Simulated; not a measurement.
RbCd₂ (6 atoms in the cell), run with an electronic-structure code.

```
crystal:
  lattice:
    - [0.0, 4.6812119086, 4.6812119086]
    - [4.6812119086, 0.0, 4.6812119086]
    - [4.6812119086, 4.6812119086, 0.0]
  atoms:
    - { symbol: Rb, position: [0.0, 0.0, 0.0] }
    - { symbol: Rb, position: [0.25, 0.25, 0.25] }
    - { symbol: Cd, position: [0.625, 0.625, 0.625] }
    - { symbol: Cd, position: [0.125, 0.625, 0.625] }
    - { symbol: Cd, position: [0.625, 0.625, 0.125] }
    - { symbol: Cd, position: [0.625, 0.125, 0.625] }
basis:
  ecutwfc: 420
kpoints:
  mp_grid: { grid: [8, 8, 8] }
hamiltonian:
  xc: pbe
scf:
  occupations: { method: methfessel_paxton, width: 1.0 }
  max_iter: 100
output:
  forces: true
  eigenvalues: true
  stress: true
```

Command:
```bash
dft run input.yaml --threads 1 --pin off --max-ram 2560MiB --backend cpu --events-out ev --progress --plain --runs-dir out
```

What does the convergence history look like?

Converged, in 7 iterations. The residual falls at every step. The input holds a fault (a smearing of electronvolts). The SCF closed all the same, which doesn't make the results meaningful for the real system.

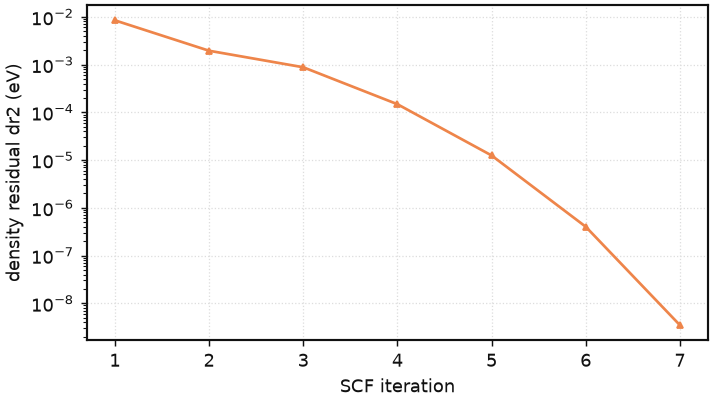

SCF iterations of a calculation: density residual dr2. The starting density is a sum of atomic densities corrected by a trained network.

Cost: the run behind this (6 atoms in its input) took 19 s of wall time on one thread of Arm Neoverse V1, with a peak memory of 0.59 GiB. The host was shared, and the program was a development build.
